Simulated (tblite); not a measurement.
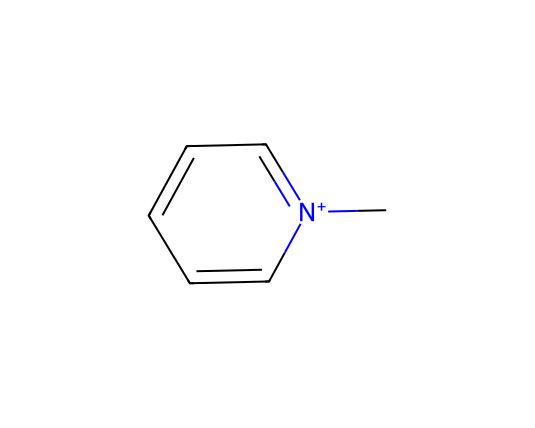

Figure made from data computed with tblite.

A structural formula. State: charge +1, singlet.

Give its SMILES.

C[n+]1ccccc1

Give the formula, hydrogens included.

C6H8N, charge +1.
